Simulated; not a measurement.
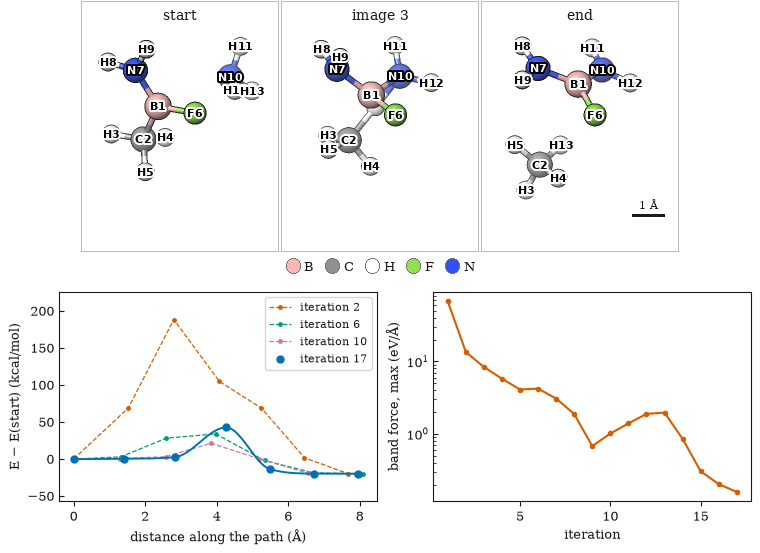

NEB run on CH8BFN2. Images are numbered from 0 (start) to 6 (end). The plot follows the band through its iterations. A ball-and-stick model, seen at a tilt.

Theory: RKS BLYP-D4/def2-SVP. Run with 5 movable images; climbing image; force threshold 0.2 eV/Å; iteration limit 60; starting path through a guess of the saddle point.

Q: How did the profile develop, and is the result final?

A: The run is converged, with reservations. The band converged in 17 iterations. The largest component of the band force went from 68 to 0.16 eV/Å. The climbing image converged on the top of the path. Its curvatures weren't checked. The force threshold is loose. The first iteration put the highest image at 465.8 kcal/mol. The energy climbs by 42.7 kcal/mol to image 3 and then falls by 62.5 kcal/mol, so the end point sits at −19.8 kcal/mol.

Cost: 98 s on 4 threads of Arm Neoverse V1, with other jobs on the host, peak memory 0.15 GiB.
